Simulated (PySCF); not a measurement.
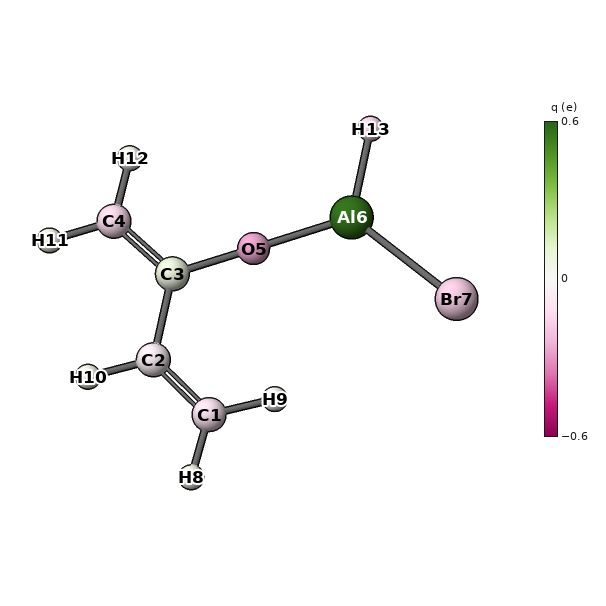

Atoms are coloured by their Hirshfeld charges. Computed geometry: GFN2-xTB optimisation. No frequency run is at hand to confirm it as a minimum. Method: PBE0/pcSseg-1, gas phase (PySCF 2.14.0).

Q: Which atom carries the highest charge (most positive or least negative)?

A: Al6 (0.55 e).

Q: And the lowest?

A: O5 (−0.26 e).

List the Hirshfeld charges.

```csv
atom,value (e)
C1,−0.10
C2,−0.06
C3,0.08
C4,−0.13
O5,−0.26
Al6,0.55
Br7,−0.17
H8,0.05
H9,0.03
H10,0.05
H11,0.05
H12,0.05
H13,−0.15
```

The geometry is semi-empirical. Around Al, Br such bond lengths and angles can be off by a tenth of an ångström or more and by several degrees, and values that hang on the shape move with them.

The PBE0/pcSseg-1 NMR shielding run behind this (13 atoms in its input) needed 50 s on one thread of Arm Neoverse N1, with a peak memory of 0.77 GiB. The host was shared with other jobs.
